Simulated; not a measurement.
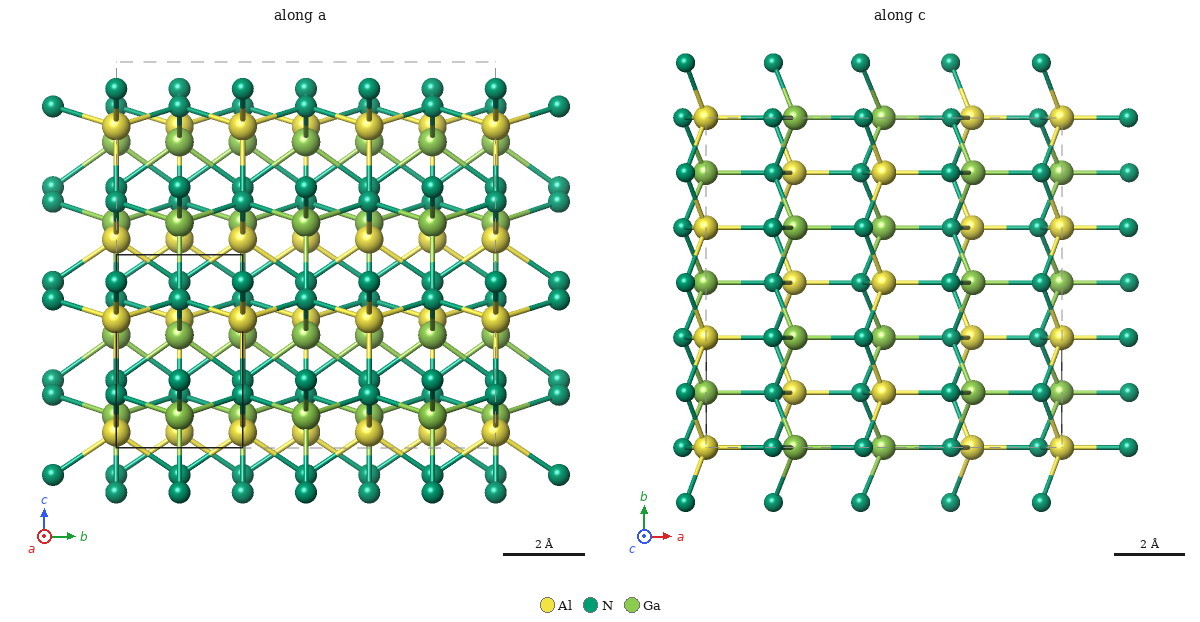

Drawn in the ball-and-stick manner and seen along the a axis and along the c axis. The picture spans 1×3×2 cells, one conventional unit cell being drawn with solid lines. A few atoms beyond the faces are included.

AlGaN2, space group Cm (No. 8), a = 11.54 Å, b = 3.14 Å, c = 5.44 Å, α = 90.00°, β = 118.12°, γ = 90.00°.

Setup: difference of finished runs, DFT, PBE, plane waves, PAW; a kinetic-energy cutoff of 420 eV.

### What is the electronic character?

A semiconductor at this level, with a gap of 2.97 eV.

It derives from a structure type filled with these elements by a generator (whether the compound takes this form wasn't checked). Earlier steps of the study, as a rule a relaxation of our own, may have changed the cell and positions, so they can lie some per cent off the listed ones. An electronic-structure calculation with the program was run on it.
